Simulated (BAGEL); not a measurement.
# One shape, several levels: C3H10OSi (trimethylsilanol)

We compute a comparison of 4 runs (HF/3-21G, B3LYP/6-31G*, PBE0/6-31G*, RI-MP2/6-31G*) of C3H10OSi (trimethylsilanol). 

The calculation is run with BAGEL 1.2.2.

5 further runs of the same task are left out: 4 that didn't finish, 1 set aside as unsound or not needed.

## 1. The structure to begin with

The species is C3H10OSi (15 atoms), meant as a singlet with charge 0. As SMILES, `C[Si](C)(C)O`. The shape is that of a PBE0-D4/def2-TZVP optimisation. This is one conformer, not always the lowest.

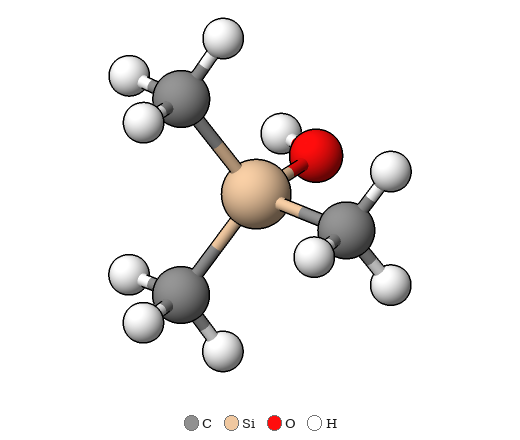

Viewed from a chosen angle; carbon grey, silicon light orange, oxygen red, hydrogen white.

## 2. A single-point energy at HF/3-21G (density fitting with cc-pvqz-jkfit) (run 1)

Input file input.json:

```json
{ "bagel": [

{
  "title": "molecule",
  "basis": "3-21g",
  "df_basis": "cc-pvqz-jkfit",
  "angstrom": true,
  "geometry": [
    { "atom": "C", "xyz": [   -1.759880,    0.191150,    0.071540 ] },
    { "atom": "Si", "xyz": [    0.089930,    0.200980,   -0.204700 ] },
    { "atom": "C", "xyz": [    0.959910,    0.370300,    1.442320 ] },
    { "atom": "C", "xyz": [    0.639300,   -1.339490,   -1.093220 ] },
    { "atom": "O", "xyz": [    0.516200,    1.448090,   -1.213440 ] },
    { "atom": "H", "xyz": [   -2.095970,    1.106050,    0.568270 ] },
    { "atom": "H", "xyz": [   -2.057470,   -0.651720,    0.702020 ] },
    { "atom": "H", "xyz": [   -2.296730,    0.107790,   -0.876880 ] },
    { "atom": "H", "xyz": [    0.664600,    1.288070,    1.959260 ] },
    { "atom": "H", "xyz": [    2.044780,    0.393380,    1.311290 ] },
    { "atom": "H", "xyz": [    0.718200,   -0.468650,    2.101280 ] },
    { "atom": "H", "xyz": [    0.405110,   -2.234400,   -0.510590 ] },
    { "atom": "H", "xyz": [    1.717690,   -1.322690,   -1.268870 ] },
    { "atom": "H", "xyz": [    0.142180,   -1.426990,   -2.062380 ] },
    { "atom": "H", "xyz": [    0.312140,    2.338130,   -0.925910 ] }
  ]
},
{
  "title": "hf"
},
{
  "title": "print",
  "file": "orbitals.molden",
  "orbitals": true
}

]}
```

Run with:

```bash
$ BAGEL_NUM_THREADS=1 BAGEL input.json > input.out
```

What it wrote:

```text
* using 1 threads per process

  ===============================================================
  ===============================================================

  *** Geometry ***

  { "atom" : "C", "xyz" : [     -3.325691,      0.361221,      0.135191 ] },
  { "atom" : "Si", "xyz" : [      0.169943,      0.379797,     -0.386827 ] },
  { "atom" : "C", "xyz" : [      1.813967,      0.699766,      2.725590 ] },
  { "atom" : "C", "xyz" : [      1.208102,     -2.531269,     -2.065886 ] },
  { "atom" : "O", "xyz" : [      0.975477,      2.736494,     -2.293069 ] },
  { "atom" : "H", "xyz" : [     -3.960809,      2.090132,      1.073875 ] },
  { "atom" : "H", "xyz" : [     -3.888055,     -1.231572,      1.326626 ] },
  { "atom" : "H", "xyz" : [     -4.340191,      0.203694,     -1.657063 ] },
  { "atom" : "H", "xyz" : [      1.255912,      2.434100,      3.702465 ] },
  { "atom" : "H", "xyz" : [      3.864074,      0.743380,      2.477979 ] },
  { "atom" : "H", "xyz" : [      1.357201,     -0.885620,      3.970844 ] },
  { "atom" : "H", "xyz" : [      0.765547,     -4.222404,     -0.964875 ] },
  { "atom" : "H", "xyz" : [      3.245964,     -2.499522,     -2.397817 ] },
  { "atom" : "H", "xyz" : [      0.268681,     -2.696620,     -3.897333 ] },
  { "atom" : "H", "xyz" : [      0.589859,      4.418425,     -1.749716 ] },

  Number of auxiliary basis functions:     1082

  Since a DF basis is specified, we compute 2- and 3-index integrals:
    o Being stored without compression. Storage requirement is 0.041 GB

  Number of basis functions:       69
  Number of electrons      :       50

    * METHOD: MOLECULE                             1.24

  *** RHF ***

  === Nuclear Repulsion ===
   251.4890555610

      * DIIS with orbital gradients will be used.

  === RHF iteration (3-21g) ===
      0       -480.54773578          0.02144190           0.21
      1       -480.68092639          0.00982819           0.23
      2       -480.71303319          0.00164318           0.20
      3       -480.71417059          0.00044676           0.19
      4       -480.71425695          0.00005014           0.16
      5       -480.71425929          0.00000777           0.15
      6       -480.71425935          0.00000211           0.16
      7       -480.71425935          0.00000026           0.16
      8       -480.71425935          0.00000010           0.16
      9       -480.71425935          0.00000003           0.18
     10       -480.71425935          0.00000001           0.17
    * SCF iteration converged.

    * Permanent dipole moment:
           (    0.324492,    -0.212507,    -0.615172) a.u.

    * METHOD: HF                                   2.33

    * METHOD: PRINT                                0.01

  ===============================================================
```

Wall time 5.7 s (1 thread of Intel Xeon 6975P-C (Granite Rapids), shared host); peak memory 0.2 GiB.

## 3. The energy at B3LYP/6-31G(d) (density fitting with cc-pvqz-jkfit, spherical functions) (run 2)

Input file calc.json:

```json
{ "bagel": [

{
  "title": "molecule",
  "basis": "6-31gs.json",
  "df_basis": "cc-pvqz-jkfit",
  "angstrom": true,
  "geometry": [
    { "atom": "C", "xyz": [   -1.759880,    0.191150,    0.071540 ] },
    { "atom": "Si", "xyz": [    0.089930,    0.200980,   -0.204700 ] },
    { "atom": "C", "xyz": [    0.959910,    0.370300,    1.442320 ] },
    { "atom": "C", "xyz": [    0.639300,   -1.339490,   -1.093220 ] },
    { "atom": "O", "xyz": [    0.516200,    1.448090,   -1.213440 ] },
    { "atom": "H", "xyz": [   -2.095970,    1.106050,    0.568270 ] },
    { "atom": "H", "xyz": [   -2.057470,   -0.651720,    0.702020 ] },
    { "atom": "H", "xyz": [   -2.296730,    0.107790,   -0.876880 ] },
    { "atom": "H", "xyz": [    0.664600,    1.288070,    1.959260 ] },
    { "atom": "H", "xyz": [    2.044780,    0.393380,    1.311290 ] },
    { "atom": "H", "xyz": [    0.718200,   -0.468650,    2.101280 ] },
    { "atom": "H", "xyz": [    0.405110,   -2.234400,   -0.510590 ] },
    { "atom": "H", "xyz": [    1.717690,   -1.322690,   -1.268870 ] },
    { "atom": "H", "xyz": [    0.142180,   -1.426990,   -2.062380 ] },
    { "atom": "H", "xyz": [    0.312140,    2.338130,   -0.925910 ] }
  ]
},
{
  "title": "ks",
  "xc_func": "b3lyp"
},
{
  "title": "print",
  "file": "orbitals.molden",
  "orbitals": true
}

]}
```

The basis set 6-31G* is read from a file made from the Basis Set Exchange's data (not shown).

Run with:

```bash
$ BAGEL_NUM_THREADS=1 BAGEL calc.json > calc.out
```

What it wrote:

```text
* using 1 threads per process

  ===============================================================
  ===============================================================

  *** Geometry ***

  { "atom" : "C", "xyz" : [     -3.325691,      0.361221,      0.135191 ] },
  { "atom" : "Si", "xyz" : [      0.169943,      0.379797,     -0.386827 ] },
  { "atom" : "C", "xyz" : [      1.813967,      0.699766,      2.725590 ] },
  { "atom" : "C", "xyz" : [      1.208102,     -2.531269,     -2.065886 ] },
  { "atom" : "O", "xyz" : [      0.975477,      2.736494,     -2.293069 ] },
  { "atom" : "H", "xyz" : [     -3.960809,      2.090132,      1.073875 ] },
  { "atom" : "H", "xyz" : [     -3.888055,     -1.231572,      1.326626 ] },
  { "atom" : "H", "xyz" : [     -4.340191,      0.203694,     -1.657063 ] },
  { "atom" : "H", "xyz" : [      1.255912,      2.434100,      3.702465 ] },
  { "atom" : "H", "xyz" : [      3.864074,      0.743380,      2.477979 ] },
  { "atom" : "H", "xyz" : [      1.357201,     -0.885620,      3.970844 ] },
  { "atom" : "H", "xyz" : [      0.765547,     -4.222404,     -0.964875 ] },
  { "atom" : "H", "xyz" : [      3.245964,     -2.499522,     -2.397817 ] },
  { "atom" : "H", "xyz" : [      0.268681,     -2.696620,     -3.897333 ] },
  { "atom" : "H", "xyz" : [      0.589859,      4.418425,     -1.749716 ] },

  Number of auxiliary basis functions:     1082

  Since a DF basis is specified, we compute 2- and 3-index integrals:
    o Being stored without compression. Storage requirement is 0.076 GB

  Number of basis functions:       94
  Number of electrons      :       50

    * METHOD: MOLECULE                             1.56

  *** Kohn-Sham DFT ***

    * Removing 30954 points whose weight is below 1.00e-10
    * Grid points: 192636

  === Nuclear Repulsion ===
   251.4890555610

       - DIIS with orbital gradients will be used.

  === KS iteration (b3lyp / 6-31gs.json) ===
      0       -421.99150117          0.10654214           1.05
      1       -344.62689501          0.13439162           0.91
      2       -397.15952610          0.12295891           1.03
      3       -464.17534020          0.15120866           1.11
      4       -480.06138985          0.06410313           1.05
      5       -483.52404093          0.04488944           1.13
      6       -482.20811135          0.06246987           1.21
      7       -470.34448489          0.09199215           1.03
      8       -484.63985423          0.02609654           0.87
      9       -485.06919386          0.00828849           0.90
     10       -485.10765417          0.00544235           0.89
     11       -485.12477684          0.00189820           1.14
     12       -485.12695477          0.00057230           1.13
     13       -485.12718394          0.00007858           1.12
     14       -485.12718701          0.00003846           1.17
     15       -485.12718797          0.00000468           1.15
     16       -485.12718797          0.00000473           1.12
     17       -485.12718799          0.00000049           1.22
     18       -485.12718799          0.00000028           1.38
     19       -485.12718799          0.00000004           1.11
     20       -485.12718799          0.00000001           0.87
    * SCF iteration converged.

    * Permanent dipole moment:
           (    0.245298,    -0.188548,    -0.461350) a.u.

    * METHOD: KS                                  24.16

    * METHOD: PRINT                                0.01

  ===============================================================
```

It took 28 s on 1 thread of Intel Xeon 6975P-C (Granite Rapids), shared host; peak memory 0.85 GiB.

## 4. A single-point energy at PBE0/6-31G(d) (density fitting with cc-pvqz-jkfit, spherical functions) (run 3)

Input file input.json:

```json
{ "bagel" : [

{
  "title" : "molecule",
  "basis" : "6-31gs.json",
  "df_basis" : "cc-pvqz-jkfit",
  "angstrom" : true,
  "geometry" : [
    { "atom" : "C", "xyz" : [      -1.759880,       0.191150,       0.071540 ] },
    { "atom" : "Si", "xyz" : [       0.089930,       0.200980,      -0.204700 ] },
    { "atom" : "C", "xyz" : [       0.959910,       0.370300,       1.442320 ] },
    { "atom" : "C", "xyz" : [       0.639300,      -1.339490,      -1.093220 ] },
    { "atom" : "O", "xyz" : [       0.516200,       1.448090,      -1.213440 ] },
    { "atom" : "H", "xyz" : [      -2.095970,       1.106050,       0.568270 ] },
    { "atom" : "H", "xyz" : [      -2.057470,      -0.651720,       0.702020 ] },
    { "atom" : "H", "xyz" : [      -2.296730,       0.107790,      -0.876880 ] },
    { "atom" : "H", "xyz" : [       0.664600,       1.288070,       1.959260 ] },
    { "atom" : "H", "xyz" : [       2.044780,       0.393380,       1.311290 ] },
    { "atom" : "H", "xyz" : [       0.718200,      -0.468650,       2.101280 ] },
    { "atom" : "H", "xyz" : [       0.405110,      -2.234400,      -0.510590 ] },
    { "atom" : "H", "xyz" : [       1.717690,      -1.322690,      -1.268870 ] },
    { "atom" : "H", "xyz" : [       0.142180,      -1.426990,      -2.062380 ] },
    { "atom" : "H", "xyz" : [       0.312140,       2.338130,      -0.925910 ] }
  ]
},

{ "title" : "ks", "xc_func" : "pbe0" },

{ "title" : "print", "file" : "orbitals.molden", "orbitals" : true }

]}
```

The basis set 6-31G* is read from a file made from the Basis Set Exchange's data (not shown).

Run with:

```bash
$ BAGEL_NUM_THREADS=1 BAGEL input.json > input.out
```

What it wrote:

```text
* using 1 threads per process

  ===============================================================
  ===============================================================

  *** Geometry ***

  { "atom" : "C", "xyz" : [     -3.325691,      0.361221,      0.135191 ] },
  { "atom" : "Si", "xyz" : [      0.169943,      0.379797,     -0.386827 ] },
  { "atom" : "C", "xyz" : [      1.813967,      0.699766,      2.725590 ] },
  { "atom" : "C", "xyz" : [      1.208102,     -2.531269,     -2.065886 ] },
  { "atom" : "O", "xyz" : [      0.975477,      2.736494,     -2.293069 ] },
  { "atom" : "H", "xyz" : [     -3.960809,      2.090132,      1.073875 ] },
  { "atom" : "H", "xyz" : [     -3.888055,     -1.231572,      1.326626 ] },
  { "atom" : "H", "xyz" : [     -4.340191,      0.203694,     -1.657063 ] },
  { "atom" : "H", "xyz" : [      1.255912,      2.434100,      3.702465 ] },
  { "atom" : "H", "xyz" : [      3.864074,      0.743380,      2.477979 ] },
  { "atom" : "H", "xyz" : [      1.357201,     -0.885620,      3.970844 ] },
  { "atom" : "H", "xyz" : [      0.765547,     -4.222404,     -0.964875 ] },
  { "atom" : "H", "xyz" : [      3.245964,     -2.499522,     -2.397817 ] },
  { "atom" : "H", "xyz" : [      0.268681,     -2.696620,     -3.897333 ] },
  { "atom" : "H", "xyz" : [      0.589859,      4.418425,     -1.749716 ] },

  Number of auxiliary basis functions:     1082

  Since a DF basis is specified, we compute 2- and 3-index integrals:
    o Being stored without compression. Storage requirement is 0.076 GB

  Number of basis functions:       94
  Number of electrons      :       50

    * METHOD: MOLECULE                             1.98

  *** Kohn-Sham DFT ***

    * Removing 30954 points whose weight is below 1.00e-10
    * Grid points: 192636

  === Nuclear Repulsion ===
   251.4890555610

       - DIIS with orbital gradients will be used.

  === KS iteration (pbe0 / 6-31gs.json) ===
      0       -421.74424889          0.10607328           1.27
      1       -344.92799713          0.13251184           0.93
      2       -397.76546444          0.12009087           1.11
      3       -463.78735344          0.15029165           1.08
      4       -482.93430108          0.04631890           1.11
      5       -483.40575051          0.04004989           1.00
      6       -482.13426237          0.05922471           1.23
      7       -484.39082165          0.02178401           1.18
      8       -484.74067230          0.00394509           1.19
      9       -484.74802127          0.00203646           1.21
     10       -484.75073152          0.00046567           1.22
     11       -484.75088616          0.00008168           1.19
     12       -484.75089093          0.00001730           1.22
     13       -484.75089110          0.00000755           1.22
     14       -484.75089114          0.00000096           1.32
     15       -484.75089114          0.00000025           1.15
     16       -484.75089114          0.00000010           0.92
     17       -484.75089114          0.00000003           0.95
     18       -484.75089114          0.00000001           0.91
     19       -484.75089114          0.00000000           0.92
    * SCF iteration converged.

    * Permanent dipole moment:
           (    0.249413,    -0.185185,    -0.469932) a.u.

    * METHOD: KS                                  24.08

    * METHOD: PRINT                                0.02

  ===============================================================
```

Wall time 28 s (1 thread of Intel Xeon 6975P-C (Granite Rapids), shared host); peak memory 0.84 GiB.

## 5. A single-point energy at RI-MP2/6-31G(d) (density fitting with cc-pvqz-jkfit, spherical functions) (run 4)

Input file mp2.json:

```json
{ "bagel" : [

{
  "title" : "molecule",
  "basis" : "6-31gs.json",
  "df_basis" : "cc-pvqz-jkfit",
  "angstrom" : true,
  "geometry" : [
    { "atom" : "C", "xyz" : [      -1.759880,       0.191150,       0.071540 ] },
    { "atom" : "Si", "xyz" : [       0.089930,       0.200980,      -0.204700 ] },
    { "atom" : "C", "xyz" : [       0.959910,       0.370300,       1.442320 ] },
    { "atom" : "C", "xyz" : [       0.639300,      -1.339490,      -1.093220 ] },
    { "atom" : "O", "xyz" : [       0.516200,       1.448090,      -1.213440 ] },
    { "atom" : "H", "xyz" : [      -2.095970,       1.106050,       0.568270 ] },
    { "atom" : "H", "xyz" : [      -2.057470,      -0.651720,       0.702020 ] },
    { "atom" : "H", "xyz" : [      -2.296730,       0.107790,      -0.876880 ] },
    { "atom" : "H", "xyz" : [       0.664600,       1.288070,       1.959260 ] },
    { "atom" : "H", "xyz" : [       2.044780,       0.393380,       1.311290 ] },
    { "atom" : "H", "xyz" : [       0.718200,      -0.468650,       2.101280 ] },
    { "atom" : "H", "xyz" : [       0.405110,      -2.234400,      -0.510590 ] },
    { "atom" : "H", "xyz" : [       1.717690,      -1.322690,      -1.268870 ] },
    { "atom" : "H", "xyz" : [       0.142180,      -1.426990,      -2.062380 ] },
    { "atom" : "H", "xyz" : [       0.312140,       2.338130,      -0.925910 ] }
  ]
},

{ "title" : "hf" },

{ "title" : "mp2", "ncore" : 9 }

]}
```

The basis set 6-31G* is read from a file made from the Basis Set Exchange's data (not shown).

Run with:

```bash
$ BAGEL_NUM_THREADS=1 BAGEL mp2.json > mp2.out
```

What it wrote:

```text
* using 1 threads per process

  ===============================================================
  ===============================================================

  *** Geometry ***

  { "atom" : "C", "xyz" : [     -3.325691,      0.361221,      0.135191 ] },
  { "atom" : "Si", "xyz" : [      0.169943,      0.379797,     -0.386827 ] },
  { "atom" : "C", "xyz" : [      1.813967,      0.699766,      2.725590 ] },
  { "atom" : "C", "xyz" : [      1.208102,     -2.531269,     -2.065886 ] },
  { "atom" : "O", "xyz" : [      0.975477,      2.736494,     -2.293069 ] },
  { "atom" : "H", "xyz" : [     -3.960809,      2.090132,      1.073875 ] },
  { "atom" : "H", "xyz" : [     -3.888055,     -1.231572,      1.326626 ] },
  { "atom" : "H", "xyz" : [     -4.340191,      0.203694,     -1.657063 ] },
  { "atom" : "H", "xyz" : [      1.255912,      2.434100,      3.702465 ] },
  { "atom" : "H", "xyz" : [      3.864074,      0.743380,      2.477979 ] },
  { "atom" : "H", "xyz" : [      1.357201,     -0.885620,      3.970844 ] },
  { "atom" : "H", "xyz" : [      0.765547,     -4.222404,     -0.964875 ] },
  { "atom" : "H", "xyz" : [      3.245964,     -2.499522,     -2.397817 ] },
  { "atom" : "H", "xyz" : [      0.268681,     -2.696620,     -3.897333 ] },
  { "atom" : "H", "xyz" : [      0.589859,      4.418425,     -1.749716 ] },

  Number of auxiliary basis functions:     1082

  Since a DF basis is specified, we compute 2- and 3-index integrals:
    o Being stored without compression. Storage requirement is 0.076 GB

  Number of basis functions:       94
  Number of electrons      :       50

    * METHOD: MOLECULE                             2.38

  *** RHF ***

  === Nuclear Repulsion ===
   251.4890555610

      * DIIS with orbital gradients will be used.

  === RHF iteration (6-31gs.json) ===
      0       -483.02815425          0.01837572           0.31
      1       -483.21355957          0.00957508           0.31
      2       -483.27336576          0.00179146           0.28
      3       -483.27569885          0.00051291           0.25
      4       -483.27591555          0.00005588           0.29
      5       -483.27591953          0.00001026           0.30
      6       -483.27591966          0.00000246           0.28
      7       -483.27591967          0.00000069           0.28
      8       -483.27591967          0.00000015           0.28
      9       -483.27591967          0.00000006           0.28
     10       -483.27591967          0.00000003           0.27
     11       -483.27591967          0.00000001           0.29
    * SCF iteration converged.

    * Permanent dipole moment:
           (    0.270735,    -0.206774,    -0.509368) a.u.

    * METHOD: HF                                   4.08

  *** RHF ***

  === Nuclear Repulsion ===
   251.4890555610

      * DIIS with orbital gradients will be used.

  === RHF iteration (6-31gs.json) ===
      0       -483.27591967          0.00000000           0.29
    * SCF iteration converged.

    * Permanent dipole moment:
           (    0.270735,    -0.206774,    -0.509368) a.u.

  === DF-MP2 calculation ===

    * freezing 9 orbitals
    * 3-index integral transformation done
    * assembly done

      MP2 correlation energy:   -0.6515512568      0.20

      MP2 total energy:       -483.9274709227

    * METHOD: MP2                                  0.83

  ===============================================================
```

Wall time 9.3 s (1 thread of Intel Xeon 6975P-C (Granite Rapids), shared host); peak memory 0.27 GiB.

## 6. Overview of the runs

```csv
run,level,frozen core orbitals,energy (Eh),dipole moment (D),HOMO energy (eV),LUMO energy (eV),wall time
1,HF/3-21G (density fitting with cc-pvqz-jkfit),–,-480.714259,1.85,-11.21,6.13,5.7 s
2,"B3LYP/6-31G* (density fitting with cc-pvqz-jkfit, spherical functions)",–,-485.127188,1.41,-7.44,1.54,28 s
3,"PBE0/6-31G* (density fitting with cc-pvqz-jkfit, spherical functions)",–,-484.750891,1.43,-7.71,1.88,28 s
4,"RI-MP2/6-31G* (density fitting with cc-pvqz-jkfit, spherical functions)",9,-483.927471,–,–,–,9.3 s
```

## 7. Results

| quantity | value |
| --- | --- |
| run 4: total energy | -483.92747 Eh |
| run 4: correlation energy (9 core orbitals frozen) | -651.6 mEh |

What this shows: Over runs 1, 2, 3 the dipole moment (its size) runs from 1.41 D (B3LYP/6-31G*) to 1.85 D (HF/3-21G). The two ends differ in method and basis. Over runs 1, 2, 3 the HOMO–LUMO gap runs from 8.98 eV (B3LYP/6-31G*) to 17.34 eV (HF/3-21G). Totals of different functionals can't be ranked against each other. All runs together took 71 s, the longest 28 s.
